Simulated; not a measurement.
## Electronic structure of C₃H₄FNSi (SMILES C=C[SiH](F)C#N) in real space

```xyz
10

C    -0.7372   -1.6838   -0.6803
C    -0.2898   -0.3989   -0.7469
Si    0.6648    0.4571    0.5542
F     0.5007   -0.3229    1.9388
C     0.2363    2.2610    0.7517
N    -0.0471    3.4080    0.8664
H    -0.6256   -2.2822    0.1776
H    -1.3162   -2.0279   -1.5311
H    -0.4448    0.2306   -1.5863
H     2.1419    0.3079    0.2587
```

All numbers below come from SCF PBE0, Gaussian basis.

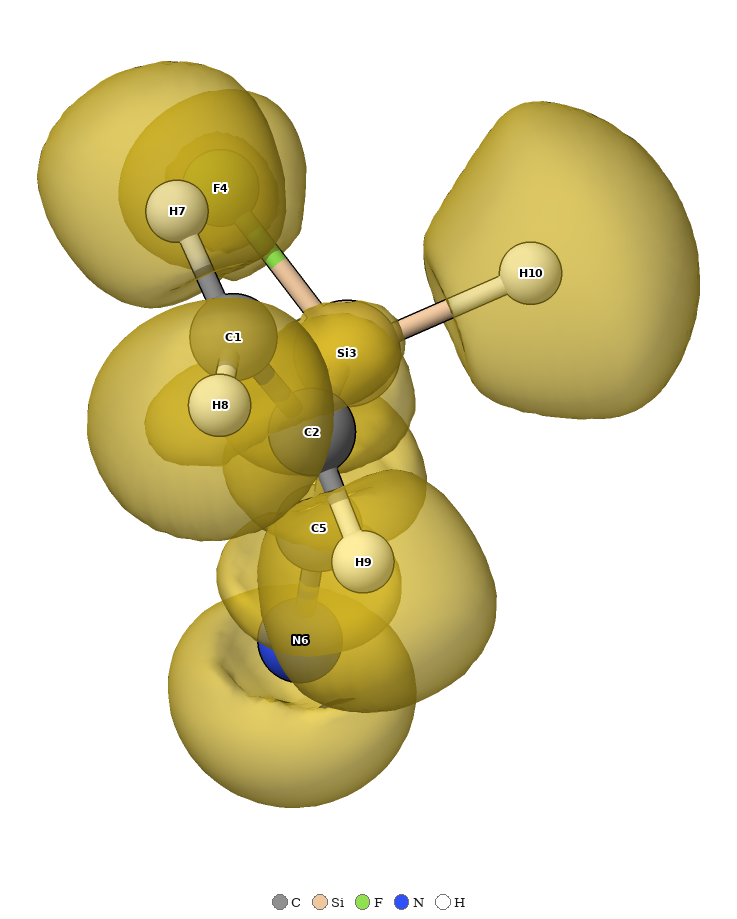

Figure 1. Isosurface of the electron localisation function at 0.8 (yellow), seen at an oblique angle. Only the valence region is drawn (cores and ρ < 0.01 e/Å³ removed).

Q: Where are the electrons localised?

A: The ELF exceeds this value in one region between bonded C–C atoms (shared pairs), one region between bonded C–N atoms (shared pairs), two regions between bonded C–Si atoms (shared pairs), four regions around hydrogen nuclei, one lobe on N, pointing away from the bonds (lone pairs) and one region wrapped around F (its lone pairs, merged into a ring or cap). Along the contacts the grid gives the following. C–N (1.19 Å): the ELF peaks at about 0.85 between the atoms (a short, multiple covalent bond). C–C (1.36 Å): the ELF peaks at about 0.95 between the atoms: localised, covalent bonding.

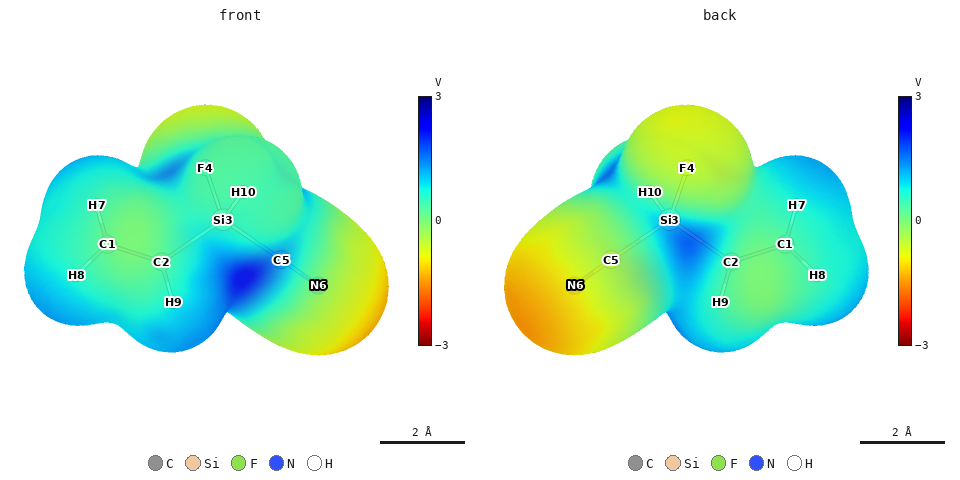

Figure 2. The molecular electrostatic potential painted on the density surface at 0.002 e/bohr³, seen from the front and from behind; the colour scale runs from red (negative) to blue (positive).

Q: Where is the surface potential most negative and most positive?

A: The most negative region (about −1.5 V) lies over N6, the most positive (about +2.1 V) over Si3. N6 is a likely acceptor of a hydrogen bond.

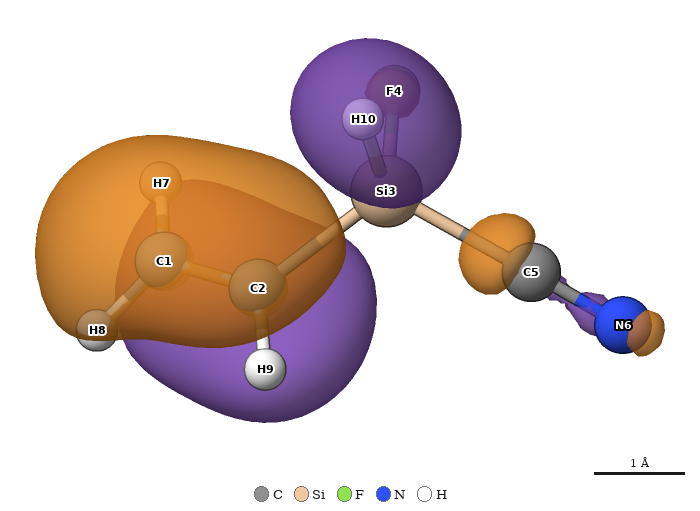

Figure 3. One frontier orbital at ±0.08 Å⁻³ᐟ² (orange and purple are the two phases), seen at a tilt.

Q: Which orbital is it: HOMO or LUMO?

A: The HOMO, at −8.60 eV. By Hirshfeld shares it lies mainly on C2 (about 40 %), C1 (about 35 %), Si3 (about 10 %) and H10 (about 5 %); π-bonding across C2–C1.

The run behind this (10 atoms in its input) took 2.1 s of wall time on one thread of Intel Xeon 6975P-C (Granite Rapids). The host was shared with other jobs. The program was a development build.
